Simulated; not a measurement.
**Molecular dynamics, with input and output: CH$_{8}$OSn (part 1 of 4)**

CH$_{8}$OSn, computed with RKS PBE-D4/def2-SVP.

It belongs to a series of runs on one base structure; here: dynamics from the highest image of the converged band. Figures and captions count atoms from 1; the log counts them from 0 in places.

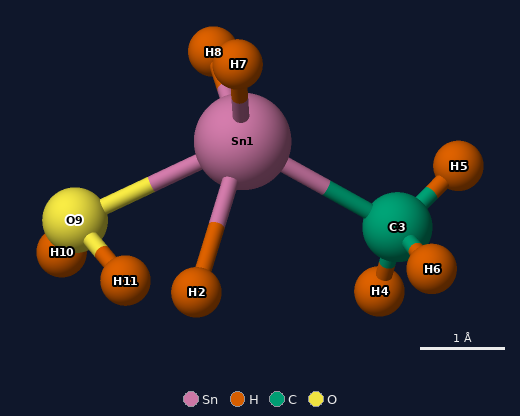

*The structure as given in the input (ball-and-stick view, seen at a tilt; atoms are numbered from 1 in the order of the input). Sticks mark near contacts.*

Bond lengths as drawn: C–H 1.11 Å, C–Sn 2.17 Å, H–O 0.98 to 1.21 Å, H–Sn 1.73 to 2.16 Å and O–Sn 2.23 Å.

**Input**
```yaml
crystal:
  periodic: [false, false, false]
  atoms:
    - { symbol: Sn, position_ang: [-0.300212, 0.343845, -0.486648] }
    - { symbol: H, position_ang: [-0.110631, 0.720355, 1.635992] }
    - { symbol: C, position_ang: [1.800826, -0.194912, -0.445617] }
    - { symbol: H, position_ang: [1.905947, -1.186375, 0.036048] }
    - { symbol: H, position_ang: [2.185876, -0.251698, -1.482355] }
    - { symbol: H, position_ang: [2.365654, 0.554101, 0.139201] }
    - { symbol: H, position_ang: [-0.722051, 1.993981, -0.767468] }
    - { symbol: H, position_ang: [-1.033775, -0.635875, -1.738928] }
    - { symbol: O, position_ang: [-1.769009, -0.525437, 0.949884] }
    - { symbol: H, position_ang: [-1.762578, -1.50219, 1.039724] }
    - { symbol: H, position_ang: [-0.939647, 0.054506, 1.611568] }
basis:
  gaussian: { orbitals: def2-SVP }
hamiltonian:
  xc: pbe
  dispersion: d4
md:
  timestep: 0.5
  n_steps: 200
  ensemble: nve
  temperature: 100.0
  initial_velocities: maxwell_boltzmann
  seed: 8143
```

Hardware: 2 threads of Arm Neoverse V1, 24 GiB of memory available, shared host.

Launched with:
```bash
dft run input.yaml --threads 2 --pin off --max-ram 3072MiB --backend cpu --events-out ev --progress --plain --runs-dir out
```

**Output**
```
Engine: dft, aarch64-unknown-linux-gnu
Functional definition: PBE
  parameter kappa = 0.804
  parameter beta = 0.06672455060314922
  exchange = pbe_x(kappa = kappa, mu = beta*pi^2/3)
  correlation = pbe_c(beta = beta)
1056 factors; their error is unknown
mean field evaluation 1: about -9025.3546 eV, gradient 7.3e1 eV
mean field evaluation 2: about -8977.2689 eV, gradient 1.5e2 eV
mean field evaluation 4: about -9036.5341 eV, gradient 1.4e1 eV
mean field evaluation 8: about -9037.0194 eV, gradient 2.2e-1 eV
mean field evaluation 16: about -9036.9966 eV, gradient 1.0e-4 eV
mean field -9036.99662702 eV, -332.1035005468 hartree, gradient 1.3e-5 eV, S^2 0.000000; 0 other end points of the search recorded, 0 dependent functions left out
the calculation of the forces begins
reference -9036.99666890 eV, -332.1035020857 hartree; 22, 22 occupied and 72, 72 virtual orbitals, 1056 factors
md step     0: t =     0.00 fs  T =   100.0 K  F+E_penalty+E_count = -9037.18386268 eV  E_kin = 0.116334 eV  conserved = -9037.06752868 eV  (26 SCF iters)
these checks for a lower state are left out or cut short: starts, cluster_reference, orbital_swaps, neighbouring_geometries, increment
1056 factors; their error is unknown
mean field -9036.99507359 eV, -332.1034434591 hartree, gradient 8.6e-6 eV, S^2 0.000000; 0 other end points of the search recorded, 0 dependent functions left out
the calculation of the forces begins
reference -9036.99511545 eV, -332.1034449975 hartree; 22, 22 occupied and 72, 72 virtual orbitals, 1056 factors
md step     1: t =     0.50 fs  T =    98.7 K  F+E_penalty+E_count = -9037.18228031 eV  E_kin = 0.114779 eV  conserved = -9037.06750088 eV  (30 SCF iters)
[... from here on the SCF iterations and repeated set-up lines of each step are left out, up to the last step ...]
md step     2: t =     1.00 fs  T =    94.6 K  F+E_penalty+E_count = -9037.17747680 eV  E_kin = 0.110038 eV  conserved = -9037.06743924 eV  (30 SCF iters)
md step     3: t =     1.50 fs  T =    88.6 K  F+E_penalty+E_count = -9037.17039932 eV  E_kin = 0.103039 eV  conserved = -9037.06736061 eV  (30 SCF iters)
md step     4: t =     2.00 fs  T =    81.7 K  F+E_penalty+E_count = -9037.16227342 eV  E_kin = 0.094991 eV  conserved = -9037.06728263 eV  (30 SCF iters)
md step     5: t =     2.50 fs  T =    74.9 K  F+E_penalty+E_count = -9037.15432297 eV  E_kin = 0.087103 eV  conserved = -9037.06721986 eV  (30 SCF iters)
md step     6: t =     3.00 fs  T =    69.1 K  F+E_penalty+E_count = -9037.14753691 eV  E_kin = 0.080356 eV  conserved = -9037.06718137 eV  (30 SCF iters)
md step     7: t =     3.50 fs  T =    64.8 K  F+E_penalty+E_count = -9037.14252195 eV  E_kin = 0.075352 eV  conserved = -9037.06716995 eV  (30 SCF iters)
md step     8: t =     4.00 fs  T =    62.1 K  F+E_penalty+E_count = -9037.13945656 eV  E_kin = 0.072274 eV  conserved = -9037.06718230 eV  (30 SCF iters)
md step     9: t =     4.50 fs  T =    61.0 K  F+E_penalty+E_count = -9037.13814544 eV  E_kin = 0.070936 eV  conserved = -9037.06720969 eV  (30 SCF iters)
md step    10: t =     5.00 fs  T =    61.0 K  F+E_penalty+E_count = -9037.13816137 eV  E_kin = 0.070921 eV  conserved = -9037.06724011 eV  (30 SCF iters)
md step    11: t =     5.50 fs  T =    61.7 K  F+E_penalty+E_count = -9037.13904203 eV  E_kin = 0.071782 eV  conserved = -9037.06726002 eV  (30 SCF iters)
md step    12: t =     6.00 fs  T =    63.0 K  F+E_penalty+E_count = -9037.14049735 eV  E_kin = 0.073237 eV  conserved = -9037.06726047 eV  (30 SCF iters)
md step    13: t =     6.50 fs  T =    64.7 K  F+E_penalty+E_count = -9037.14255365 eV  E_kin = 0.075313 eV  conserved = -9037.06724040 eV  (30 SCF iters)
md step    14: t =     7.00 fs  T =    67.4 K  F+E_penalty+E_count = -9037.14557068 eV  E_kin = 0.078361 eV  conserved = -9037.06720942 eV  (30 SCF iters)
md step    15: t =     7.50 fs  T =    71.3 K  F+E_penalty+E_count = -9037.15009475 eV  E_kin = 0.082910 eV  conserved = -9037.06718520 eV  (30 SCF iters)
md step    16: t =     8.00 fs  T =    76.9 K  F+E_penalty+E_count = -9037.15659126 eV  E_kin = 0.089408 eV  conserved = -9037.06718347 eV  (28 SCF iters)
md step    17: t =     8.50 fs  T =    84.2 K  F+E_penalty+E_count = -9037.16520339 eV  E_kin = 0.098000 eV  conserved = -9037.06720350 eV  (27 SCF iters)
md step    18: t =     9.00 fs  T =    93.3 K  F+E_penalty+E_count = -9037.17572552 eV  E_kin = 0.108498 eV  conserved = -9037.06722762 eV  (29 SCF iters)
md step    19: t =     9.50 fs  T =   103.6 K  F+E_penalty+E_count = -9037.18777912 eV  E_kin = 0.120526 eV  conserved = -9037.06725360 eV  (29 SCF iters)
md step    20: t =    10.00 fs  T =   114.8 K  F+E_penalty+E_count = -9037.20086639 eV  E_kin = 0.133568 eV  conserved = -9037.06729803 eV  (29 SCF iters)
md step    21: t =    10.50 fs  T =   126.3 K  F+E_penalty+E_count = -9037.21431023 eV  E_kin = 0.146964 eV  conserved = -9037.06734611 eV  (29 SCF iters)
md step    22: t =    11.00 fs  T =   137.7 K  F+E_penalty+E_count = -9037.22750994 eV  E_kin = 0.160147 eV  conserved = -9037.06736257 eV  (29 SCF iters)
md step    23: t =    11.50 fs  T =   148.8 K  F+E_penalty+E_count = -9037.24038252 eV  E_kin = 0.173051 eV  conserved = -9037.06733172 eV  (29 SCF iters)
md step    24: t =    12.00 fs  T =   160.1 K  F+E_penalty+E_count = -9037.25355332 eV  E_kin = 0.186289 eV  conserved = -9037.06726414 eV  (29 SCF iters)
md step    25: t =    12.50 fs  T =   172.8 K  F+E_penalty+E_count = -9037.26818316 eV  E_kin = 0.200997 eV  conserved = -9037.06718653 eV  (29 SCF iters)
md step    26: t =    13.00 fs  T =   187.8 K  F+E_penalty+E_count = -9037.28555260 eV  E_kin = 0.218422 eV  conserved = -9037.06713075 eV  (29 SCF iters)
md step    27: t =    13.50 fs  T =   205.8 K  F+E_penalty+E_count = -9037.30657705 eV  E_kin = 0.239457 eV  conserved = -9037.06712037 eV  (28 SCF iters)
md step    28: t =    14.00 fs  T =   227.2 K  F+E_penalty+E_count = -9037.33144515 eV  E_kin = 0.264283 eV  conserved = -9037.06716175 eV  (28 SCF iters)
md step    29: t =    14.50 fs  T =   251.2 K  F+E_penalty+E_count = -9037.35952563 eV  E_kin = 0.292284 eV  conserved = -9037.06724152 eV  (28 SCF iters)
md step    30: t =    15.00 fs  T =   277.0 K  F+E_penalty+E_count = -9037.38957884 eV  E_kin = 0.322246 eV  conserved = -9037.06733311 eV  (28 SCF iters)
md step    31: t =    15.50 fs  T =   303.2 K  F+E_penalty+E_count = -9037.42017041 eV  E_kin = 0.352761 eV  conserved = -9037.06740900 eV  (28 SCF iters)
md step    32: t =    16.00 fs  T =   328.9 K  F+E_penalty+E_count = -9037.45010515 eV  E_kin = 0.382655 eV  conserved = -9037.06745026 eV  (28 SCF iters, 3 dispersion substeps)
md step    33: t =    16.50 fs  T =   353.5 K  F+E_penalty+E_count = -9037.47873729 eV  E_kin = 0.411290 eV  conserved = -9037.06744685 eV  (28 SCF iters, 3 dispersion substeps)
md step    34: t =    17.00 fs  T =   377.1 K  F+E_penalty+E_count = -9037.50609976 eV  E_kin = 0.438697 eV  conserved = -9037.06740260 eV  (28 SCF iters, 3 dispersion substeps)
md step    35: t =    17.50 fs  T =   400.2 K  F+E_penalty+E_count = -9037.53285563 eV  E_kin = 0.465523 eV  conserved = -9037.06733262 eV  (28 SCF iters, 3 dispersion substeps)
md step    36: t =    18.00 fs  T =   423.6 K  F+E_penalty+E_count = -9037.56008817 eV  E_kin = 0.492825 eV  conserved = -9037.06726301 eV  (27 SCF iters, 3 dispersion substeps)
md step    37: t =    18.50 fs  T =   448.4 K  F+E_penalty+E_count = -9037.58891793 eV  E_kin = 0.521692 eV  conserved = -9037.06722630 eV  (27 SCF iters, 3 dispersion substeps)
md step    38: t =    19.00 fs  T =   475.1 K  F+E_penalty+E_count = -9037.61999632 eV  E_kin = 0.552747 eV  conserved = -9037.06724890 eV  (27 SCF iters, 3 dispersion substeps)
md step    39: t =    19.50 fs  T =   503.5 K  F+E_penalty+E_count = -9037.65306963 eV  E_kin = 0.585736 eV  conserved = -9037.06733345 eV  (27 SCF iters, 3 dispersion substeps)
md step    40: t =    20.00 fs  T =   532.5 K  F+E_penalty+E_count = -9037.68692224 eV  E_kin = 0.619476 eV  conserved = -9037.06744643 eV  (27 SCF iters, 3 dispersion substeps)
md step    41: t =    20.50 fs  T =   560.8 K  F+E_penalty+E_count = -9037.71989743 eV  E_kin = 0.652368 eV  conserved = -9037.06752905 eV  (28 SCF iters, 3 dispersion substeps)
md step    42: t =    21.00 fs  T =   587.3 K  F+E_penalty+E_count = -9037.75080223 eV  E_kin = 0.683269 eV  conserved = -9037.06753340 eV  (28 SCF iters, 3 dispersion substeps)
md step    43: t =    21.50 fs  T =   612.2 K  F+E_penalty+E_count = -9037.77961864 eV  E_kin = 0.712156 eV  conserved = -9037.06746247 eV  (28 SCF iters, 3 dispersion substeps)
md step    44: t =    22.00 fs  T =   636.1 K  F+E_penalty+E_count = -9037.80742413 eV  E_kin = 0.740045 eV  conserved = -9037.06737960 eV  (28 SCF iters, 3 dispersion substeps)
md step    45: t =    22.50 fs  T =   660.2 K  F+E_penalty+E_count = -9037.83543583 eV  E_kin = 0.768074 eV  conserved = -9037.06736134 eV  (28 SCF iters, 3 dispersion substeps)
md step    46: t =    23.00 fs  T =   684.6 K  F+E_penalty+E_count = -9037.86388441 eV  E_kin = 0.796454 eV  conserved = -9037.06743048 eV  (28 SCF iters, 3 dispersion substeps)
md step    47: t =    23.50 fs  T =   708.4 K  F+E_penalty+E_count = -9037.89168719 eV  E_kin = 0.824151 eV  conserved = -9037.06753632 eV  (29 SCF iters, 3 dispersion substeps)
md step    48: t =    24.00 fs  T =   730.3 K  F+E_penalty+E_count = -9037.91719963 eV  E_kin = 0.849597 eV  conserved = -9037.06760298 eV  (28 SCF iters, 3 dispersion substeps)
md step    49: t =    24.50 fs  T =   749.4 K  F+E_penalty+E_count = -9037.93935464 eV  E_kin = 0.871764 eV  conserved = -9037.06759062 eV  (28 SCF iters, 3 dispersion substeps)
md step    50: t =    25.00 fs  T =   765.7 K  F+E_penalty+E_count = -9037.95828055 eV  E_kin = 0.890765 eV  conserved = -9037.06751577 eV  (28 SCF iters, 3 dispersion substeps)
md step    51: t =    25.50 fs  T =   780.2 K  F+E_penalty+E_count = -9037.97506910 eV  E_kin = 0.907641 eV  conserved = -9037.06742815 eV  (28 SCF iters, 3 dispersion substeps)
md step    52: t =    26.00 fs  T =   794.0 K  F+E_penalty+E_count = -9037.99101805 eV  E_kin = 0.923640 eV  conserved = -9037.06737766 eV  (28 SCF iters, 3 dispersion substeps)
md step    53: t =    26.50 fs  T =   807.6 K  F+E_penalty+E_count = -9038.00686972 eV  E_kin = 0.939477 eV  conserved = -9037.06739262 eV  (28 SCF iters, 3 dispersion substeps)
md step    54: t =    27.00 fs  T =   820.8 K  F+E_penalty+E_count = -9038.02238391 eV  E_kin = 0.954911 eV  conserved = -9037.06747302 eV  (28 SCF iters, 3 dispersion substeps)
md step    55: t =    27.50 fs  T =   832.7 K  F+E_penalty+E_count = -9038.03634314 eV  E_kin = 0.968755 eV  conserved = -9037.06758853 eV  (28 SCF iters, 3 dispersion substeps)
md step    56: t =    28.00 fs  T =   841.8 K  F+E_penalty+E_count = -9038.04701576 eV  E_kin = 0.979333 eV  conserved = -9037.06768235 eV  (27 SCF iters, 3 dispersion substeps)
md step    57: t =    28.50 fs  T =   847.0 K  F+E_penalty+E_count = -9038.05303533 eV  E_kin = 0.985346 eV  conserved = -9037.06768925 eV  (28 SCF iters, 3 dispersion substeps)
md step    58: t =    29.00 fs  T =   848.3 K  F+E_penalty+E_count = -9038.05439762 eV  E_kin = 0.986822 eV  conserved = -9037.06757531 eV  (28 SCF iters, 3 dispersion substeps)
md step    59: t =    29.50 fs  T =   847.2 K  F+E_penalty+E_count = -9038.05294506 eV  E_kin = 0.985566 eV  conserved = -9037.06737888 eV  (28 SCF iters, 3 dispersion substeps)
md step    60: t =    30.00 fs  T =   846.3 K  F+E_penalty+E_count = -9038.05173244 eV  E_kin = 0.984521 eV  conserved = -9037.06721101 eV  (29 SCF iters, 3 dispersion substeps)
md step    61: t =    30.50 fs  T =   847.7 K  F+E_penalty+E_count = -9038.05333779 eV  E_kin = 0.986155 eV  conserved = -9037.06718275 eV  (29 SCF iters, 3 dispersion substeps)
md step    62: t =    31.00 fs  T =   851.8 K  F+E_penalty+E_count = -9038.05820501 eV  E_kin = 0.990892 eV  conserved = -9037.06731309 eV  (28 SCF iters, 3 dispersion substeps)
md step    63: t =    31.50 fs  T =   856.9 K  F+E_penalty+E_count = -9038.06436250 eV  E_kin = 0.996851 eV  conserved = -9037.06751124 eV  (28 SCF iters, 3 dispersion substeps)
md step    64: t =    32.00 fs  T =   860.6 K  F+E_penalty+E_count = -9038.06877736 eV  E_kin = 1.001124 eV  conserved = -9037.06765296 eV  (27 SCF iters, 3 dispersion substeps)
md step    65: t =    32.50 fs  T =   860.9 K  F+E_penalty+E_count = -9038.06922572 eV  E_kin = 1.001553 eV  conserved = -9037.06767264 eV  (27 SCF iters, 3 dispersion substeps)
md step    66: t =    33.00 fs  T =   857.7 K  F+E_penalty+E_count = -9038.06533232 eV  E_kin = 0.997745 eV  conserved = -9037.06758716 eV  (27 SCF iters, 3 dispersion substeps)
md step    67: t =    33.50 fs  T =   851.8 K  F+E_penalty+E_count = -9038.05835510 eV  E_kin = 0.990893 eV  conserved = -9037.06746257 eV  (27 SCF iters, 3 dispersion substeps)
md step    68: t =    34.00 fs  T =   844.8 K  F+E_penalty+E_count = -9038.05018638 eV  E_kin = 0.982818 eV  conserved = -9037.06736810 eV  (27 SCF iters, 3 dispersion substeps)
md step    69: t =    34.50 fs  T =   838.0 K  F+E_penalty+E_count = -9038.04228318 eV  E_kin = 0.974936 eV  conserved = -9037.06734721 eV  (27 SCF iters, 3 dispersion substeps)
md step    70: t =    35.00 fs  T =   831.7 K  F+E_penalty+E_count = -9038.03498863 eV  E_kin = 0.967581 eV  conserved = -9037.06740766 eV  (27 SCF iters, 3 dispersion substeps)
md step    71: t =    35.50 fs  T =   825.1 K  F+E_penalty+E_count = -9038.02740847 eV  E_kin = 0.959890 eV  conserved = -9037.06751879 eV  (27 SCF iters, 3 dispersion substeps)
md step    72: t =    36.00 fs  T =   816.8 K  F+E_penalty+E_count = -9038.01787988 eV  E_kin = 0.950261 eV  conserved = -9037.06761872 eV  (27 SCF iters, 3 dispersion substeps)
md step    73: t =    36.50 fs  T =   805.7 K  F+E_penalty+E_count = -9038.00493105 eV  E_kin = 0.937292 eV  conserved = -9037.06763920 eV  (27 SCF iters, 3 dispersion substeps)
md step    74: t =    37.00 fs  T =   791.5 K  F+E_penalty+E_count = -9037.98832537 eV  E_kin = 0.920776 eV  conserved = -9037.06754982 eV  (27 SCF iters, 3 dispersion substeps)
md step    75: t =    37.50 fs  T =   775.4 K  F+E_penalty+E_count = -9037.96949301 eV  E_kin = 0.902097 eV  conserved = -9037.06739556 eV  (28 SCF iters, 3 dispersion substeps)
md step    76: t =    38.00 fs  T =   759.5 K  F+E_penalty+E_count = -9037.95081562 eV  E_kin = 0.883535 eV  conserved = -9037.06728049 eV  (27 SCF iters, 3 dispersion substeps)
md step    77: t =    38.50 fs  T =   745.1 K  F+E_penalty+E_count = -9037.93406611 eV  E_kin = 0.866782 eV  conserved = -9037.06728370 eV  (28 SCF iters, 3 dispersion substeps)
md step    78: t =    39.00 fs  T =   732.2 K  F+E_penalty+E_count = -9037.91923789 eV  E_kin = 0.851853 eV  conserved = -9037.06738499 eV  (28 SCF iters, 3 dispersion substeps)
md step    79: t =    39.50 fs  T =   719.8 K  F+E_penalty+E_count = -9037.90484140 eV  E_kin = 0.837358 eV  conserved = -9037.06748304 eV  (28 SCF iters, 3 dispersion substeps)
md step    80: t =    40.00 fs  T =   706.5 K  F+E_penalty+E_count = -9037.88940417 eV  E_kin = 0.821917 eV  conserved = -9037.06748706 eV  (27 SCF iters, 3 dispersion substeps)
md step    81: t =    40.50 fs  T =   692.4 K  F+E_penalty+E_count = -9037.87284149 eV  E_kin = 0.805456 eV  conserved = -9037.06738526 eV  (27 SCF iters, 3 dispersion substeps)
md step    82: t =    41.00 fs  T =   678.6 K  F+E_penalty+E_count = -9037.85667836 eV  E_kin = 0.789443 eV  conserved = -9037.06723551 eV  (27 SCF iters, 3 dispersion substeps)
md step    83: t =    41.50 fs  T =   667.1 K  F+E_penalty+E_count = -9037.84319605 eV  E_kin = 0.776081 eV  conserved = -9037.06711531 eV  (27 SCF iters, 3 dispersion substeps)
md step    84: t =    42.00 fs  T =   659.4 K  F+E_penalty+E_count = -9037.83424211 eV  E_kin = 0.767163 eV  conserved = -9037.06707876 eV  (28 SCF iters, 3 dispersion substeps)
md step    85: t =    42.50 fs  T =   656.1 K  F+E_penalty+E_count = -9037.83038304 eV  E_kin = 0.763244 eV  conserved = -9037.06713907 eV  (27 SCF iters, 3 dispersion substeps)
md step    86: t =    43.00 fs  T =   656.2 K  F+E_penalty+E_count = -9037.83068491 eV  E_kin = 0.763414 eV  conserved = -9037.06727083 eV  (27 SCF iters, 3 dispersion substeps)
md step    87: t =    43.50 fs  T =   658.2 K  F+E_penalty+E_count = -9037.83310844 eV  E_kin = 0.765691 eV  conserved = -9037.06741741 eV  (28 SCF iters, 3 dispersion substeps)
md step    88: t =    44.00 fs  T =   660.1 K  F+E_penalty+E_count = -9037.83539933 eV  E_kin = 0.767893 eV  conserved = -9037.06750682 eV  (28 SCF iters, 3 dispersion substeps)
md step    89: t =    44.50 fs  T =   660.8 K  F+E_penalty+E_count = -9037.83621355 eV  E_kin = 0.768730 eV  conserved = -9037.06748342 eV  (28 SCF iters, 3 dispersion substeps)
md step    90: t =    45.00 fs  T =   660.7 K  F+E_penalty+E_count = -9037.83595460 eV  E_kin = 0.768603 eV  conserved = -9037.06735151 eV  (28 SCF iters, 3 dispersion substeps)
md step    91: t =    45.50 fs  T =   661.4 K  F+E_penalty+E_count = -9037.83666032 eV  E_kin = 0.769464 eV  conserved = -9037.06719600 eV  (29 SCF iters, 3 dispersion substeps)
md step    92: t =    46.00 fs  T =   664.9 K  F+E_penalty+E_count = -9037.84069384 eV  E_kin = 0.773561 eV  conserved = -9037.06713311 eV  (28 SCF iters, 3 dispersion substeps)
md step    93: t =    46.50 fs  T =   672.0 K  F+E_penalty+E_count = -9037.84900078 eV  E_kin = 0.781785 eV  conserved = -9037.06721569 eV  (29 SCF iters, 3 dispersion substeps)
md step    94: t =    47.00 fs  T =   681.6 K  F+E_penalty+E_count = -9037.86032691 eV  E_kin = 0.792942 eV  conserved = -9037.06738472 eV  (28 SCF iters, 3 dispersion substeps)
md step    95: t =    47.50 fs  T =   691.6 K  F+E_penalty+E_count = -9037.87208512 eV  E_kin = 0.804560 eV  conserved = -9037.06752527 eV  (29 SCF iters, 3 dispersion substeps)
md step    96: t =    48.00 fs  T =   700.2 K  F+E_penalty+E_count = -9037.88207804 eV  E_kin = 0.814518 eV  conserved = -9037.06756029 eV  (27 SCF iters, 3 dispersion substeps)
md step    97: t =    48.50 fs  T =   706.8 K  F+E_penalty+E_count = -9037.88968989 eV  E_kin = 0.822196 eV  conserved = -9037.06749360 eV  (29 SCF iters, 3 dispersion substeps)
md step    98: t =    49.00 fs  T =   712.2 K  F+E_penalty+E_count = -9037.89587894 eV  E_kin = 0.828495 eV  conserved = -9037.06738358 eV  (29 SCF iters, 3 dispersion substeps)
md step    99: t =    49.50 fs  T =   717.8 K  F+E_penalty+E_count = -9037.90230376 eV  E_kin = 0.835007 eV  conserved = -9037.06729695 eV  (29 SCF iters, 3 dispersion substeps)
md step   100: t =    50.00 fs  T =   724.6 K  F+E_penalty+E_count = -9037.91028246 eV  E_kin = 0.843004 eV  conserved = -9037.06727813 eV  (29 SCF iters, 3 dispersion substeps)
md step   101: t =    50.50 fs  T =   733.0 K  F+E_penalty+E_count = -9037.92008758 eV  E_kin = 0.852749 eV  conserved = -9037.06733813 eV  (29 SCF iters, 3 dispersion substeps)
```

The PBE-D4/def2-SVP dynamics run behind this (11 atoms in its input) took 4.8 min of wall time on 2 threads of Arm Neoverse V1. The machine was shared, and the program was a development build.
